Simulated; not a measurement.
## Electronic structure of BH4NO···H2O in real space

Input file:

```
crystal:
  periodic: [false, false, false]
  atoms:
    - { symbol: B, position_ang: [0.0, 0.0, 0.0] }
    - { symbol: H, position_ang: [0.0, 0.0, 1.54] }
    - { symbol: "N", position_ang: [1.3423, 0.0, -0.775] }
    - { symbol: H, position_ang: [1.8089, -0.9179, -1.0268] }
    - { symbol: H, position_ang: [1.7937, 0.9179, -1.0532] }
    - { symbol: O, position_ang: [-1.2211, 0.0, -0.705] }
    - { symbol: H, position_ang: [-1.7308, -0.8467, -0.4965] }
    - { symbol: O, position_ang: [0.0766, 1.621, 0.5392] }
    - { symbol: H, position_ang: [0.4753, 1.6492, 1.4668] }
    - { symbol: H, position_ang: [0.0407, 0.8604, 1.537] }
basis:
  gaussian: { orbitals: "6-31G*" }
hamiltonian:
  xc: pbe
relax:
  f_tol: 0.15
  max_steps: 25
  restrain:
    - { distance: [0, 7], at: 2.61, k: 30.0 }
    - { distance: [9, 1], at: 1.86, k: 30.0 }
    - { distance: [0, 1], at: 1.19, k: 30.0 }
    - { distance: [9, 7], at: 1.01, k: 30.0 }
output:
  orbitals: {}
```

Command:

```sh
dft run input.yaml --threads 1 --pin off --max-ram 2048MiB --backend cpu --events-out ev --progress --plain --runs-dir out
```

The fields are those of the run's last geometry, not of the input's.

Not at a stationary point (largest force 0.7 eV/Å).

Level of theory: RKS PBE/6-31G*.

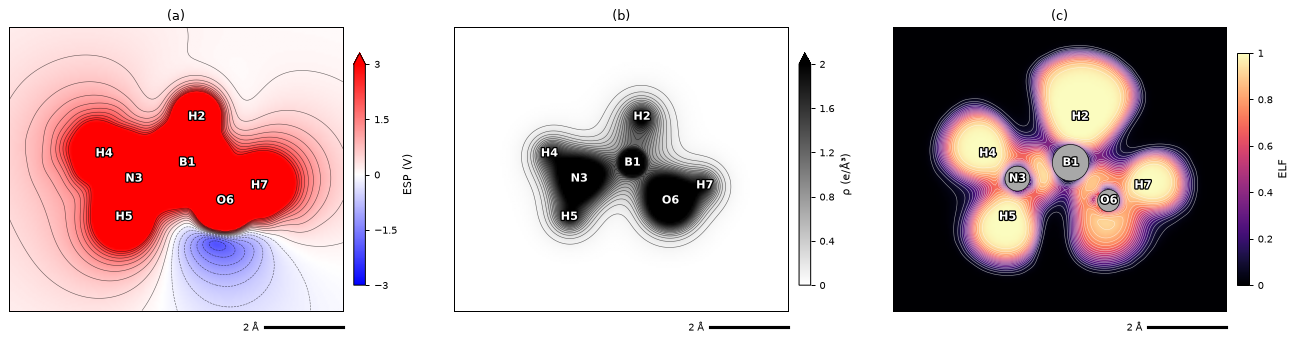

Figure 1. (a) molecular electrostatic potential; (b) electron density; (c) ELF on the plane of atoms H2, B1 and N3. Grey discs cover the atomic cores in the ELF map.

Q: Read the bonding off the picture.

A: The section cuts through B, H, N and O sites. B–O (1.38 Å): ρ is about 2 e/Å³ halfway; the ELF peaks at about 0.90 between the atoms, as expected for a short, strongly polar bond. B–N (1.42 Å): the density is about 1.8 e/Å³ at the midpoint; the ELF peaks at about 0.95 between the atoms; a polar covalent bond. O–H (0.97 Å): the density is about 3.5 e/Å³ at the midpoint; the ELF climbs to about 1 towards the hydrogen, as it does in any bond to H; an ordinary covalent bond to hydrogen. N–H (1.02 Å): ρ at the midpoint is about 2.8 e/Å³; the ELF climbs to about 1 towards the hydrogen; a covalent bond by its length. B–H (1.20 Å): the density is about 1.2 e/Å³ at the midpoint; the ELF climbs to about 1 towards the hydrogen; an ordinary covalent bond to hydrogen. The ELF also peaks beside O6, away from the bonds: lone-pair regions. Outside the dense part of the complex the potential is most negative (−2.0 V) near O6.

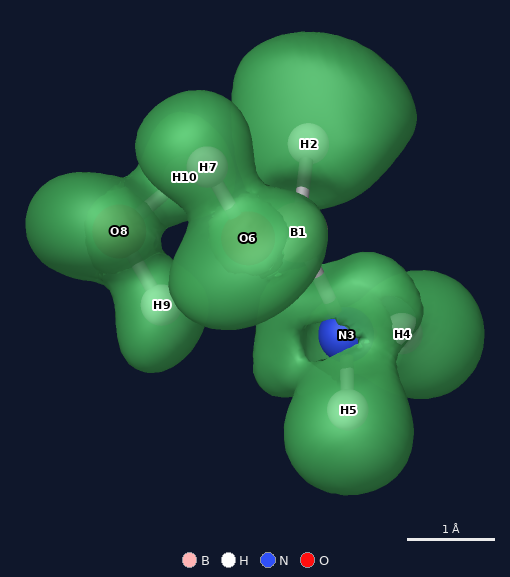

Figure 2. Isosurface of the electron localisation function at 0.75 (green), seen at an oblique angle. Only the valence region is drawn (cores and ρ < 0.01 e/Å³ removed).

Q: Identify the bonds, lone pairs and shells in this picture.

A: The surface consists of one region around a hydrogen nucleus, one joined region spread over several atoms (H, N), in which their bonds and any lone pairs are merged and two joined regions spread over several atoms (H, O), in which their bonds and any lone pairs are merged. Along the contacts the grid gives the following. B1···H10 (2.27 Å): the ELF dips to about 0.05 between them.

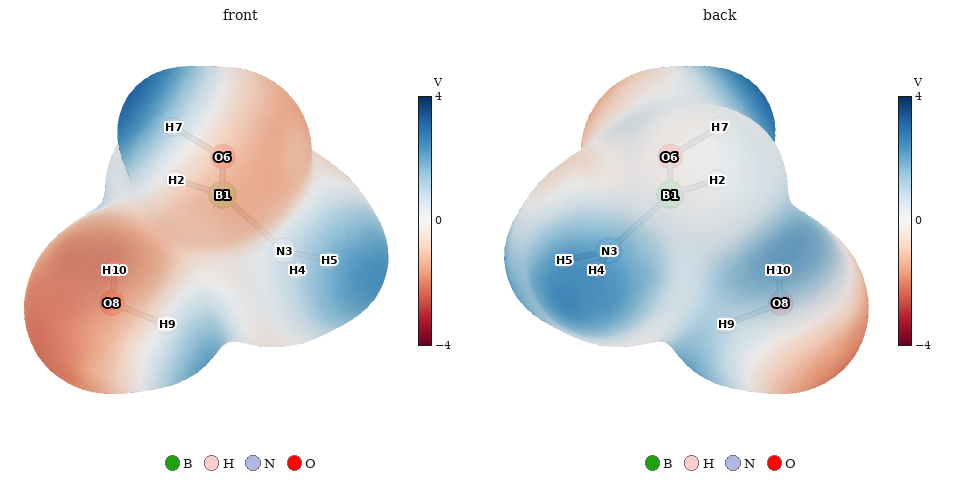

Figure 3. The molecular electrostatic potential painted on the density surface at 0.004 e/bohr³, seen from the front and from behind; red is negative and blue positive.

Q: Describe the electrostatic potential map.

A: The most negative region (about −2.1 V, or −48 kcal/mol for a unit charge) lies over O8, the most positive (about +3.0 V, or +69 kcal/mol for a unit charge) over H7. O8 is a likely acceptor of a hydrogen bond.

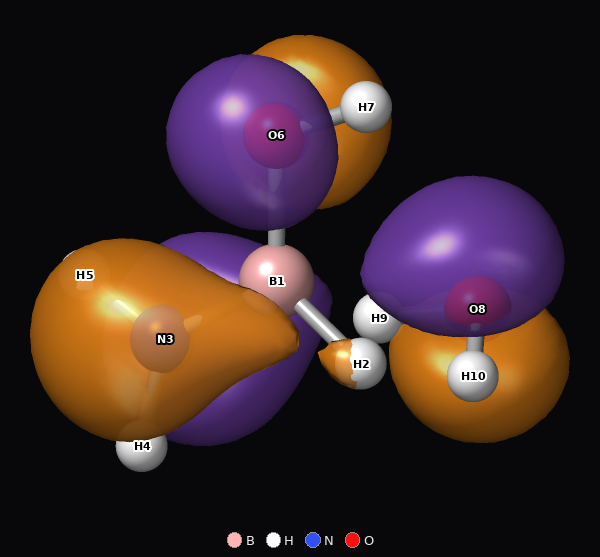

Figure 4. The HOMO−1 at ±0.1 Å⁻³ᐟ² (orange and purple are the two phases), seen at an oblique angle.

Q: Describe this orbital and give its energy.

A: Its weight (Hirshfeld) is mainly on N3 (about 30 %), O8 (about 25 %) and O6 (about 25 %); largely a combination of lone pairs on N3, O8 and O6. Its energy is −6.15 eV.

Timing: the PBE/6-31G* relaxation behind this (10 atoms in its input) took 29 s (wall time) on one thread of Arm Neoverse V2, with a peak memory of 0.13 GiB. The host was shared, so the time is rough. The program was a development build.
